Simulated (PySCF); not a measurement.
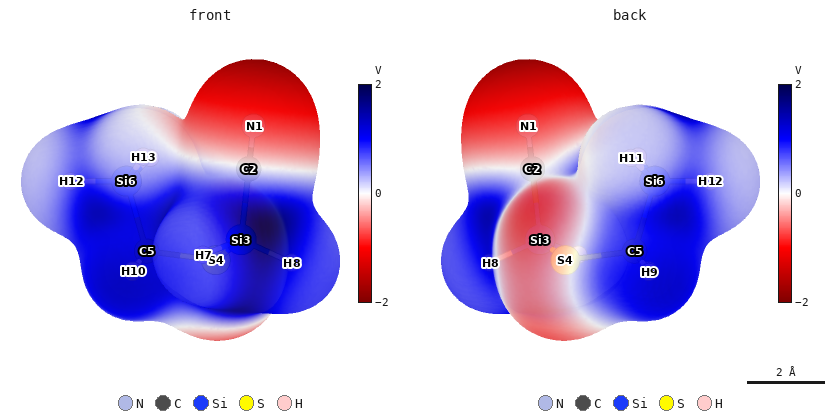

C$_{2}$H$_{7}$NSSi$_{2}$ (SMILES N#C[SiH2]SC[SiH3]). The molecular electrostatic potential painted on the density surface at 0.002 e/bohr³, seen from the front and from behind; the colour scale runs from red (negative) to blue (positive).

Geometry: GFN2-xTB.

Theory: PBE0/pcSseg-1, SCF density, gas phase, non-relativistic in PySCF.

```xyz
13

N     2.6541    1.8987   -0.0837
C     2.3178    0.8041   -0.0476
Si    1.7624   -0.9811   -0.0161
S     0.0199   -1.2598   -1.2201
C    -1.3556   -0.7592   -0.1169
Si   -1.5140    1.1330    0.0843
H     1.4504   -1.2950    1.3740
H     2.7925   -1.7805   -0.6553
H    -2.2403   -1.1738   -0.5966
H    -1.2217   -1.2765    0.8318
H    -1.5794    1.7305   -1.2448
H    -2.7441    1.3545    0.8453
H    -0.3463    1.6057    0.8281
```

Where is the surface potential most negative and most positive?

Answer. The most negative region (about −1.7 V) lies over N1, the most positive (about +1.9 V) over Si3. N1 is a likely acceptor of a hydrogen bond.

What dipole moment does the calculation give?

Answer. Its dipole moment is 3.56 D.

Cost: the PBE0/pcSseg-1 NMR shielding run behind this (13 atoms in its input) took 75 s (wall time) on one thread of Intel Xeon at 2.5 GHz, with a peak memory of 0.73 GiB. The host was shared with other jobs.
